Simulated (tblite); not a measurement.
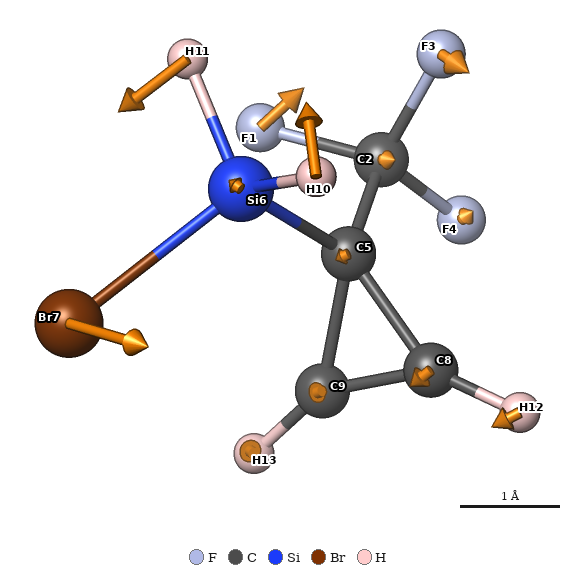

This is a relaxation of C4H4BrF3Si. The starting structure is drawn; orange arrows show the displacements, at their true length. The two geometries are superimposed by the best rigid fit.

The picture is a ball-and-stick view, seen from a free direction.

Method: tblite, GFN2-xTB geometry optimisation, gas phase. 

Question: What did the optimiser do to the structure, and how much energy did it gain?

Answer: Over 86 geometry steps the energy falls by 61.6 kJ/mol. The atom that moves furthest after the best rigid fit is Br7 (1.21 Å). Largest moves by element: Br 1.21 Å, H 0.94 Å, F 0.62 Å, C 0.30 Å, Si 0.18 Å. Near-neighbour distances that change, for instance: F1–C2 1.396 → 1.350 Å, C5–Si6 1.845 → 1.888 Å, C8–H12 1.102 → 1.060 Å, C2–F4 1.380 → 1.339 Å. Among the angles between lasting bonds that change: Si6–C5–C9 116.4° → 124.1°, F1–C2–F3 112.6° → 105.2°, F1–C2–C5 104.6° → 111.9°. Among other motions, torsion angles change about C5–Si6 by about 45°. The run took 1.2 s on 1 thread of Arm Neoverse N1, on a shared host.
